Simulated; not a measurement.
# Run report: C₂H₁₂N₂Si₂, molecular dynamics (part 1 of 4)

C₂H₁₂N₂Si₂, computed with RKS B3LYP-D4/STO-3G.

It belongs to a series of runs on one base structure; here: dynamics from the last frame of an earlier run. Figures and captions count atoms from 1; the log counts them from 0 in places.

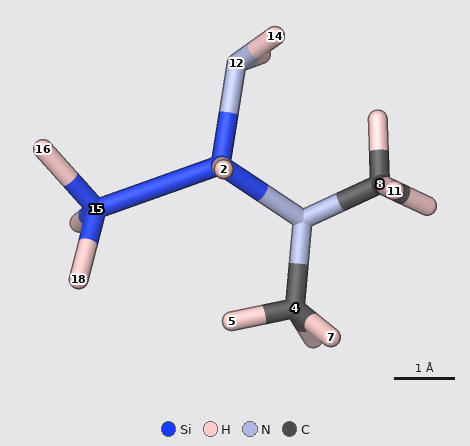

Figure 1. The input geometry (stick view, seen on its broad side; atoms are numbered from 1 in the order of the input). Bond lengths as drawn: C–H 1.07 to 1.13 Å, C–N 1.49 to 1.50 Å, H–N 1.03 Å, H–Si 1.42 to 1.44 Å, N–Si 1.76 to 1.78 Å and Si–Si 2.27 Å.

Results in brief

| quantity | value |
| --- | --- |
| outcome | finished |
| mean temperature over the second half | 394 K |
| trajectory | 250 steps, 250 fs |
| ensemble | nvt_langevin |
| temperature in the input | 400.0 K |
| time step | 1.0 fs |
| potential energy (last step) | −20758.2530 eV |
| mean-field energy (last step) | −20757.5352 eV |
| largest force (length of the vector) (last step) | 2.605 eV/Å |
| hardware | 1 thread of Intel Xeon (Sapphire Rapids), 32 GiB of memory available, shared host |
| wall time | 15 min |
| peak memory | 0.16 GiB |

So short a trajectory is not equilibrated. The logged temperature at the start can lie below the typed one, since it is counted over all degrees of freedom.

Input file
```yaml
crystal:
  periodic: [false, false, false]
  atoms:
    - { symbol: Si, position_ang: [-0.008908, -0.072013, -0.237706] }
    - { symbol: H, position_ang: [0.127568, -0.088711, 1.19746] }
    - { symbol: "N", position_ang: [1.623051, 0.074981, -0.940446] }
    - { symbol: C, position_ang: [2.45521, -1.169696, -0.926883] }
    - { symbol: H, position_ang: [1.774548, -2.004214, -0.692257] }
    - { symbol: H, position_ang: [2.981949, -1.376129, -1.898886] }
    - { symbol: H, position_ang: [3.262799, -1.166548, -0.158452] }
    - { symbol: C, position_ang: [2.271047, 1.363204, -0.578058] }
    - { symbol: H, position_ang: [3.100054, 1.566739, -1.2251] }
    - { symbol: H, position_ang: [1.556232, 2.182225, -0.768198] }
    - { symbol: H, position_ang: [2.573508, 1.434441, 0.508871] }
    - { symbol: "N", position_ang: [-0.882175, 1.431492, -0.528327] }
    - { symbol: H, position_ang: [-0.688464, 1.799912, -1.472718] }
    - { symbol: H, position_ang: [-0.646283, 2.197038, 0.112013] }
    - { symbol: Si, position_ang: [-1.182552, -1.957911, -0.691224] }
    - { symbol: H, position_ang: [-2.506011, -1.73723, -0.207179] }
    - { symbol: H, position_ang: [-1.309037, -2.327981, -2.078338] }
    - { symbol: H, position_ang: [-0.652999, -3.068295, 0.024448] }
basis:
  gaussian: { orbitals: STO-3G }
hamiltonian:
  xc: b3lyp
  dispersion: d4
md:
  timestep: 1.0
  n_steps: 250
  ensemble: nvt_langevin
  temperature: 400.0
  initial_velocities: maxwell_boltzmann
  seed: 625929
  friction: 0.05
```

Command:
```bash
dft run input.yaml --threads 1 --pin off --max-ram 2048MiB --backend cpu --events-out ev --progress --plain --runs-dir out
```

The program's output
```
Engine: dft, x86_64-unknown-linux-gnu
Functional definition: B3LYP
  parameter a0 = 0.2
  parameter ax = 0.72
  parameter ac = 0.81
  exchange = (1 - a0 - ax)*slater_x + ax*b88_x + a0*exact_x
  correlation = (1 - ac)*vwn_rpa_c + ac*lyp_c
712 factors; integrals over basis functions are off by at most 1.0e-5 eV
mean field evaluation 1: about -20755.1528 eV, gradient 2.9e1 eV
mean field evaluation 2: about -20755.5028 eV, gradient 2.9e1 eV
mean field evaluation 4: about -20757.8964 eV, gradient 6.2e-1 eV
mean field evaluation 8: about -20757.8267 eV, gradient 8.6e-3 eV
mean field -20757.82671325 eV, -762.8360615516 hartree, gradient 4.2e-5 eV, S^2 0.000000; 0 other end points of the search recorded, 0 dependent functions left out
the calculation of the forces begins
reference -20757.82695738 eV, -762.8360705234 hartree; 33, 33 occupied and 17, 17 virtual orbitals, 712 factors
md step     0: t =     0.00 fs  T =   377.8 K  F+E_penalty+E_count = -20758.54208084 eV  E_kin = 0.878968 eV  (21 SCF iters)
these checks for a lower state are left out or cut short: starts, cluster_reference, orbital_swaps, neighbouring_geometries, increment
712 factors; integrals over basis functions are off by at most 1.1e-5 eV
mean field evaluation 16: about -20757.7767 eV, gradient 1.8e-1 eV
mean field -20757.77691998 eV, -762.8342316827 hartree, gradient 1.6e-5 eV, S^2 0.000000; 0 other end points of the search recorded, 0 dependent functions left out
the calculation of the forces begins
reference -20757.77716405 eV, -762.8342406521 hartree; 33, 33 occupied and 17, 17 virtual orbitals, 712 factors
md step     1: t =     1.00 fs  T =   365.6 K  F+E_penalty+E_count = -20758.49325557 eV  E_kin = 0.850597 eV  (25 SCF iters, 3 dispersion substeps)
[... from here on the SCF iterations and repeated set-up lines of each step are left out, up to the last step ...]
md step     2: t =     2.00 fs  T =   333.2 K  F+E_penalty+E_count = -20758.35952206 eV  E_kin = 0.775311 eV  (25 SCF iters, 3 dispersion substeps)
md step     3: t =     3.00 fs  T =   291.7 K  F+E_penalty+E_count = -20758.26959066 eV  E_kin = 0.678602 eV  (25 SCF iters, 3 dispersion substeps)
md step     4: t =     4.00 fs  T =   252.2 K  F+E_penalty+E_count = -20758.24229697 eV  E_kin = 0.586804 eV  (25 SCF iters, 3 dispersion substeps)
md step     5: t =     5.00 fs  T =   259.5 K  F+E_penalty+E_count = -20758.23392169 eV  E_kin = 0.603787 eV  (25 SCF iters, 3 dispersion substeps)
md step     6: t =     6.00 fs  T =   236.6 K  F+E_penalty+E_count = -20758.20833366 eV  E_kin = 0.550554 eV  (25 SCF iters, 3 dispersion substeps)
md step     7: t =     7.00 fs  T =   202.7 K  F+E_penalty+E_count = -20758.16621456 eV  E_kin = 0.471510 eV  (25 SCF iters, 3 dispersion substeps)
md step     8: t =     8.00 fs  T =   169.8 K  F+E_penalty+E_count = -20758.14759605 eV  E_kin = 0.395126 eV  (25 SCF iters, 3 dispersion substeps)
md step     9: t =     9.00 fs  T =   170.5 K  F+E_penalty+E_count = -20758.18392046 eV  E_kin = 0.396815 eV  (25 SCF iters, 3 dispersion substeps)
md step    10: t =    10.00 fs  T =   203.7 K  F+E_penalty+E_count = -20758.24154968 eV  E_kin = 0.473971 eV  (25 SCF iters, 3 dispersion substeps)
md step    11: t =    11.00 fs  T =   210.4 K  F+E_penalty+E_count = -20758.25375683 eV  E_kin = 0.489536 eV  (25 SCF iters, 3 dispersion substeps)
md step    12: t =    12.00 fs  T =   240.8 K  F+E_penalty+E_count = -20758.23955794 eV  E_kin = 0.560188 eV  (25 SCF iters, 3 dispersion substeps)
md step    13: t =    13.00 fs  T =   271.9 K  F+E_penalty+E_count = -20758.25121947 eV  E_kin = 0.632542 eV  (25 SCF iters, 3 dispersion substeps)
md step    14: t =    14.00 fs  T =   324.0 K  F+E_penalty+E_count = -20758.30393964 eV  E_kin = 0.753866 eV  (25 SCF iters, 3 dispersion substeps)
md step    15: t =    15.00 fs  T =   393.5 K  F+E_penalty+E_count = -20758.30746534 eV  E_kin = 0.915452 eV  (25 SCF iters, 3 dispersion substeps)
md step    16: t =    16.00 fs  T =   333.3 K  F+E_penalty+E_count = -20758.23194339 eV  E_kin = 0.775422 eV  (23 SCF iters, 3 dispersion substeps)
md step    17: t =    17.00 fs  T =   320.2 K  F+E_penalty+E_count = -20758.18763956 eV  E_kin = 0.744957 eV  (25 SCF iters, 3 dispersion substeps)
md step    18: t =    18.00 fs  T =   342.1 K  F+E_penalty+E_count = -20758.17469746 eV  E_kin = 0.795851 eV  (25 SCF iters, 3 dispersion substeps)
md step    19: t =    19.00 fs  T =   327.3 K  F+E_penalty+E_count = -20758.14086135 eV  E_kin = 0.761557 eV  (25 SCF iters, 3 dispersion substeps)
md step    20: t =    20.00 fs  T =   367.5 K  F+E_penalty+E_count = -20758.07865224 eV  E_kin = 0.855031 eV  (25 SCF iters, 3 dispersion substeps)
md step    21: t =    21.00 fs  T =   341.0 K  F+E_penalty+E_count = -20758.02201281 eV  E_kin = 0.793397 eV  (25 SCF iters, 3 dispersion substeps)
md step    22: t =    22.00 fs  T =   304.3 K  F+E_penalty+E_count = -20757.96345897 eV  E_kin = 0.708065 eV  (25 SCF iters, 3 dispersion substeps)
md step    23: t =    23.00 fs  T =   324.4 K  F+E_penalty+E_count = -20757.96020012 eV  E_kin = 0.754688 eV  (25 SCF iters, 3 dispersion substeps)
md step    24: t =    24.00 fs  T =   364.3 K  F+E_penalty+E_count = -20758.00550226 eV  E_kin = 0.847630 eV  (26 SCF iters, 3 dispersion substeps)
md step    25: t =    25.00 fs  T =   342.7 K  F+E_penalty+E_count = -20758.02677450 eV  E_kin = 0.797404 eV  (26 SCF iters, 3 dispersion substeps)
md step    26: t =    26.00 fs  T =   389.4 K  F+E_penalty+E_count = -20758.06311686 eV  E_kin = 0.906097 eV  (26 SCF iters, 3 dispersion substeps)
md step    27: t =    27.00 fs  T =   440.6 K  F+E_penalty+E_count = -20758.06575924 eV  E_kin = 1.025130 eV  (25 SCF iters, 3 dispersion substeps)
md step    28: t =    28.00 fs  T =   423.8 K  F+E_penalty+E_count = -20757.99491158 eV  E_kin = 0.986109 eV  (26 SCF iters, 3 dispersion substeps)
md step    29: t =    29.00 fs  T =   418.9 K  F+E_penalty+E_count = -20757.93417561 eV  E_kin = 0.974562 eV  (26 SCF iters, 3 dispersion substeps)
md step    30: t =    30.00 fs  T =   450.7 K  F+E_penalty+E_count = -20757.93179792 eV  E_kin = 1.048586 eV  (26 SCF iters, 3 dispersion substeps)
md step    31: t =    31.00 fs  T =   533.5 K  F+E_penalty+E_count = -20757.97975385 eV  E_kin = 1.241192 eV  (26 SCF iters, 3 dispersion substeps)
md step    32: t =    32.00 fs  T =   526.1 K  F+E_penalty+E_count = -20757.98437357 eV  E_kin = 1.224134 eV  (26 SCF iters, 3 dispersion substeps)
md step    33: t =    33.00 fs  T =   479.1 K  F+E_penalty+E_count = -20757.84956320 eV  E_kin = 1.114816 eV  (26 SCF iters, 3 dispersion substeps)
md step    34: t =    34.00 fs  T =   361.1 K  F+E_penalty+E_count = -20757.61919210 eV  E_kin = 0.840263 eV  (23 SCF iters, 3 dispersion substeps)
md step    35: t =    35.00 fs  T =   331.1 K  F+E_penalty+E_count = -20757.51456173 eV  E_kin = 0.770357 eV  (25 SCF iters, 3 dispersion substeps)
md step    36: t =    36.00 fs  T =   360.9 K  F+E_penalty+E_count = -20757.65548078 eV  E_kin = 0.839656 eV  (25 SCF iters, 3 dispersion substeps)
md step    37: t =    37.00 fs  T =   421.5 K  F+E_penalty+E_count = -20757.81067248 eV  E_kin = 0.980806 eV  (25 SCF iters, 3 dispersion substeps)
md step    38: t =    38.00 fs  T =   430.0 K  F+E_penalty+E_count = -20757.81511474 eV  E_kin = 1.000506 eV  (24 SCF iters, 3 dispersion substeps)
md step    39: t =    39.00 fs  T =   424.6 K  F+E_penalty+E_count = -20757.74843452 eV  E_kin = 0.988018 eV  (25 SCF iters, 3 dispersion substeps)
md step    40: t =    40.00 fs  T =   400.5 K  F+E_penalty+E_count = -20757.75223881 eV  E_kin = 0.931842 eV  (25 SCF iters, 3 dispersion substeps)
md step    41: t =    41.00 fs  T =   466.9 K  F+E_penalty+E_count = -20757.84138668 eV  E_kin = 1.086425 eV  (25 SCF iters, 3 dispersion substeps)
md step    42: t =    42.00 fs  T =   445.9 K  F+E_penalty+E_count = -20757.90781392 eV  E_kin = 1.037534 eV  (25 SCF iters, 3 dispersion substeps)
md step    43: t =    43.00 fs  T =   397.6 K  F+E_penalty+E_count = -20757.90134002 eV  E_kin = 0.925048 eV  (25 SCF iters, 3 dispersion substeps)
md step    44: t =    44.00 fs  T =   437.0 K  F+E_penalty+E_count = -20757.85491881 eV  E_kin = 1.016705 eV  (25 SCF iters, 3 dispersion substeps)
md step    45: t =    45.00 fs  T =   468.5 K  F+E_penalty+E_count = -20757.83303043 eV  E_kin = 1.090063 eV  (25 SCF iters, 3 dispersion substeps)
md step    46: t =    46.00 fs  T =   432.4 K  F+E_penalty+E_count = -20757.82000222 eV  E_kin = 1.006136 eV  (25 SCF iters, 3 dispersion substeps)
md step    47: t =    47.00 fs  T =   389.7 K  F+E_penalty+E_count = -20757.77758898 eV  E_kin = 0.906822 eV  (26 SCF iters, 3 dispersion substeps)
md step    48: t =    48.00 fs  T =   366.1 K  F+E_penalty+E_count = -20757.71829094 eV  E_kin = 0.851776 eV  (26 SCF iters, 3 dispersion substeps)
md step    49: t =    49.00 fs  T =   346.2 K  F+E_penalty+E_count = -20757.69986819 eV  E_kin = 0.805541 eV  (26 SCF iters, 3 dispersion substeps)
md step    50: t =    50.00 fs  T =   368.2 K  F+E_penalty+E_count = -20757.72525038 eV  E_kin = 0.856760 eV  (26 SCF iters, 3 dispersion substeps)
md step    51: t =    51.00 fs  T =   368.0 K  F+E_penalty+E_count = -20757.75832595 eV  E_kin = 0.856155 eV  (27 SCF iters, 3 dispersion substeps)
md step    52: t =    52.00 fs  T =   423.6 K  F+E_penalty+E_count = -20757.79419985 eV  E_kin = 0.985572 eV  (27 SCF iters, 3 dispersion substeps)
md step    53: t =    53.00 fs  T =   374.9 K  F+E_penalty+E_count = -20757.76969452 eV  E_kin = 0.872343 eV  (23 SCF iters, 3 dispersion substeps)
md step    54: t =    54.00 fs  T =   359.8 K  F+E_penalty+E_count = -20757.75085453 eV  E_kin = 0.837211 eV  (27 SCF iters, 3 dispersion substeps)
md step    55: t =    55.00 fs  T =   383.9 K  F+E_penalty+E_count = -20757.82398869 eV  E_kin = 0.893233 eV  (26 SCF iters, 3 dispersion substeps)
md step    56: t =    56.00 fs  T =   483.7 K  F+E_penalty+E_count = -20757.97946863 eV  E_kin = 1.125347 eV  (26 SCF iters, 3 dispersion substeps)
md step    57: t =    57.00 fs  T =   471.9 K  F+E_penalty+E_count = -20758.09649019 eV  E_kin = 1.097971 eV  (26 SCF iters, 3 dispersion substeps)
md step    58: t =    58.00 fs  T =   461.9 K  F+E_penalty+E_count = -20758.12350289 eV  E_kin = 1.074704 eV  (26 SCF iters, 3 dispersion substeps)
md step    59: t =    59.00 fs  T =   427.8 K  F+E_penalty+E_count = -20758.05872780 eV  E_kin = 0.995335 eV  (25 SCF iters, 3 dispersion substeps)
md step    60: t =    60.00 fs  T =   364.0 K  F+E_penalty+E_count = -20757.99629960 eV  E_kin = 0.846866 eV  (25 SCF iters, 3 dispersion substeps)
md step    61: t =    61.00 fs  T =   405.2 K  F+E_penalty+E_count = -20758.01579963 eV  E_kin = 0.942659 eV  (25 SCF iters, 3 dispersion substeps)
md step    62: t =    62.00 fs  T =   372.4 K  F+E_penalty+E_count = -20758.01449473 eV  E_kin = 0.866345 eV  (25 SCF iters, 3 dispersion substeps)
md step    63: t =    63.00 fs  T =   340.2 K  F+E_penalty+E_count = -20757.97669847 eV  E_kin = 0.791508 eV  (25 SCF iters, 3 dispersion substeps)
md step    64: t =    64.00 fs  T =   302.2 K  F+E_penalty+E_count = -20757.97540731 eV  E_kin = 0.703198 eV  (25 SCF iters, 3 dispersion substeps)
md step    65: t =    65.00 fs  T =   373.7 K  F+E_penalty+E_count = -20758.06439249 eV  E_kin = 0.869378 eV  (25 SCF iters, 3 dispersion substeps)
md step    66: t =    66.00 fs  T =   431.4 K  F+E_penalty+E_count = -20758.17273013 eV  E_kin = 1.003829 eV  (25 SCF iters, 3 dispersion substeps)
md step    67: t =    67.00 fs  T =   429.1 K  F+E_penalty+E_count = -20758.20955077 eV  E_kin = 0.998450 eV  (25 SCF iters, 3 dispersion substeps)
md step    68: t =    68.00 fs  T =   381.5 K  F+E_penalty+E_count = -20758.18361959 eV  E_kin = 0.887607 eV  (25 SCF iters, 3 dispersion substeps)
md step    69: t =    69.00 fs  T =   338.7 K  F+E_penalty+E_count = -20758.19975899 eV  E_kin = 0.788008 eV  (25 SCF iters, 3 dispersion substeps)
md step    70: t =    70.00 fs  T =   429.3 K  F+E_penalty+E_count = -20758.33084755 eV  E_kin = 0.998801 eV  (25 SCF iters, 3 dispersion substeps)
md step    71: t =    71.00 fs  T =   450.2 K  F+E_penalty+E_count = -20758.40318877 eV  E_kin = 1.047409 eV  (25 SCF iters, 3 dispersion substeps)
md step    72: t =    72.00 fs  T =   408.2 K  F+E_penalty+E_count = -20758.30938625 eV  E_kin = 0.949861 eV  (23 SCF iters, 3 dispersion substeps)
md step    73: t =    73.00 fs  T =   346.1 K  F+E_penalty+E_count = -20758.20043666 eV  E_kin = 0.805222 eV  (25 SCF iters, 3 dispersion substeps)
md step    74: t =    74.00 fs  T =   407.2 K  F+E_penalty+E_count = -20758.20343583 eV  E_kin = 0.947399 eV  (25 SCF iters, 3 dispersion substeps)
md step    75: t =    75.00 fs  T =   445.6 K  F+E_penalty+E_count = -20758.32696136 eV  E_kin = 1.036708 eV  (25 SCF iters, 3 dispersion substeps)
md step    76: t =    76.00 fs  T =   497.4 K  F+E_penalty+E_count = -20758.42391821 eV  E_kin = 1.157187 eV  (25 SCF iters, 3 dispersion substeps)
md step    77: t =    77.00 fs  T =   415.2 K  F+E_penalty+E_count = -20758.39675890 eV  E_kin = 0.965947 eV  (25 SCF iters, 3 dispersion substeps)
md step    78: t =    78.00 fs  T =   390.3 K  F+E_penalty+E_count = -20758.31237161 eV  E_kin = 0.908145 eV  (25 SCF iters, 3 dispersion substeps)
md step    79: t =    79.00 fs  T =   441.5 K  F+E_penalty+E_count = -20758.22365346 eV  E_kin = 1.027214 eV  (25 SCF iters, 3 dispersion substeps)
md step    80: t =    80.00 fs  T =   384.2 K  F+E_penalty+E_count = -20758.15746978 eV  E_kin = 0.893809 eV  (25 SCF iters, 3 dispersion substeps)
md step    81: t =    81.00 fs  T =   344.9 K  F+E_penalty+E_count = -20758.15193836 eV  E_kin = 0.802405 eV  (25 SCF iters, 3 dispersion substeps)
md step    82: t =    82.00 fs  T =   329.5 K  F+E_penalty+E_count = -20758.20155662 eV  E_kin = 0.766630 eV  (25 SCF iters, 3 dispersion substeps)
md step    83: t =    83.00 fs  T =   363.3 K  F+E_penalty+E_count = -20758.22687865 eV  E_kin = 0.845332 eV  (25 SCF iters, 3 dispersion substeps)
md step    84: t =    84.00 fs  T =   376.6 K  F+E_penalty+E_count = -20758.23814316 eV  E_kin = 0.876240 eV  (25 SCF iters, 3 dispersion substeps)
md step    85: t =    85.00 fs  T =   421.5 K  F+E_penalty+E_count = -20758.27597807 eV  E_kin = 0.980620 eV  (25 SCF iters, 3 dispersion substeps)
md step    86: t =    86.00 fs  T =   372.3 K  F+E_penalty+E_count = -20758.31159763 eV  E_kin = 0.866299 eV  (25 SCF iters, 3 dispersion substeps)
md step    87: t =    87.00 fs  T =   351.6 K  F+E_penalty+E_count = -20758.39469484 eV  E_kin = 0.818075 eV  (25 SCF iters, 3 dispersion substeps)
md step    88: t =    88.00 fs  T =   348.7 K  F+E_penalty+E_count = -20758.47139434 eV  E_kin = 0.811302 eV  (25 SCF iters, 3 dispersion substeps)
md step    89: t =    89.00 fs  T =   310.3 K  F+E_penalty+E_count = -20758.47389314 eV  E_kin = 0.721907 eV  (25 SCF iters, 3 dispersion substeps)
md step    90: t =    90.00 fs  T =   283.9 K  F+E_penalty+E_count = -20758.46616991 eV  E_kin = 0.660521 eV  (25 SCF iters, 3 dispersion substeps)
md step    91: t =    91.00 fs  T =   318.7 K  F+E_penalty+E_count = -20758.44804625 eV  E_kin = 0.741594 eV  (23 SCF iters, 3 dispersion substeps)
md step    92: t =    92.00 fs  T =   307.1 K  F+E_penalty+E_count = -20758.39499339 eV  E_kin = 0.714567 eV  (25 SCF iters, 3 dispersion substeps)
md step    93: t =    93.00 fs  T =   289.7 K  F+E_penalty+E_count = -20758.32480338 eV  E_kin = 0.673984 eV  (25 SCF iters, 3 dispersion substeps)
md step    94: t =    94.00 fs  T =   260.2 K  F+E_penalty+E_count = -20758.27737184 eV  E_kin = 0.605452 eV  (25 SCF iters, 3 dispersion substeps)
md step    95: t =    95.00 fs  T =   290.7 K  F+E_penalty+E_count = -20758.30821649 eV  E_kin = 0.676361 eV  (25 SCF iters, 3 dispersion substeps)
md step    96: t =    96.00 fs  T =   249.1 K  F+E_penalty+E_count = -20758.32009635 eV  E_kin = 0.579488 eV  (25 SCF iters, 3 dispersion substeps)
md step    97: t =    97.00 fs  T =   233.5 K  F+E_penalty+E_count = -20758.31445727 eV  E_kin = 0.543257 eV  (26 SCF iters, 3 dispersion substeps)
md step    98: t =    98.00 fs  T =   220.0 K  F+E_penalty+E_count = -20758.33796039 eV  E_kin = 0.511764 eV  (25 SCF iters, 3 dispersion substeps)
md step    99: t =    99.00 fs  T =   248.6 K  F+E_penalty+E_count = -20758.36709806 eV  E_kin = 0.578508 eV  (25 SCF iters, 3 dispersion substeps)
md step   100: t =   100.00 fs  T =   306.6 K  F+E_penalty+E_count = -20758.36870589 eV  E_kin = 0.713335 eV  (25 SCF iters, 3 dispersion substeps)
md step   101: t =   101.00 fs  T =   242.2 K  F+E_penalty+E_count = -20758.36707353 eV  E_kin = 0.563454 eV  (25 SCF iters, 3 dispersion substeps)
md step   102: t =   102.00 fs  T =   274.8 K  F+E_penalty+E_count = -20758.39663168 eV  E_kin = 0.639258 eV  (25 SCF iters, 3 dispersion substeps)
md step   103: t =   103.00 fs  T =   262.2 K  F+E_penalty+E_count = -20758.43385093 eV  E_kin = 0.610145 eV  (24 SCF iters, 3 dispersion substeps)
md step   104: t =   104.00 fs  T =   220.3 K  F+E_penalty+E_count = -20758.44691624 eV  E_kin = 0.512468 eV  (24 SCF iters, 3 dispersion substeps)
md step   105: t =   105.00 fs  T =   254.3 K  F+E_penalty+E_count = -20758.42030654 eV  E_kin = 0.591562 eV  (25 SCF iters, 3 dispersion substeps)
md step   106: t =   106.00 fs  T =   262.8 K  F+E_penalty+E_count = -20758.40088145 eV  E_kin = 0.611347 eV  (25 SCF iters, 3 dispersion substeps)
md step   107: t =   107.00 fs  T =   287.7 K  F+E_penalty+E_count = -20758.42166238 eV  E_kin = 0.669415 eV  (25 SCF iters, 3 dispersion substeps)
md step   108: t =   108.00 fs  T =   319.8 K  F+E_penalty+E_count = -20758.41181776 eV  E_kin = 0.744169 eV  (25 SCF iters, 3 dispersion substeps)
md step   109: t =   109.00 fs  T =   303.5 K  F+E_penalty+E_count = -20758.33995955 eV  E_kin = 0.706083 eV  (25 SCF iters, 3 dispersion substeps)
md step   110: t =   110.00 fs  T =   343.9 K  F+E_penalty+E_count = -20758.31685751 eV  E_kin = 0.800177 eV  (22 SCF iters, 3 dispersion substeps)
md step   111: t =   111.00 fs  T =   370.5 K  F+E_penalty+E_count = -20758.36682701 eV  E_kin = 0.861990 eV  (25 SCF iters, 3 dispersion substeps)
md step   112: t =   112.00 fs  T =   442.7 K  F+E_penalty+E_count = -20758.35790299 eV  E_kin = 1.030107 eV  (25 SCF iters, 3 dispersion substeps)
md step   113: t =   113.00 fs  T =   356.4 K  F+E_penalty+E_count = -20758.27456793 eV  E_kin = 0.829228 eV  (24 SCF iters, 3 dispersion substeps)
md step   114: t =   114.00 fs  T =   342.4 K  F+E_penalty+E_count = -20758.22826841 eV  E_kin = 0.796609 eV  (25 SCF iters, 3 dispersion substeps)
```
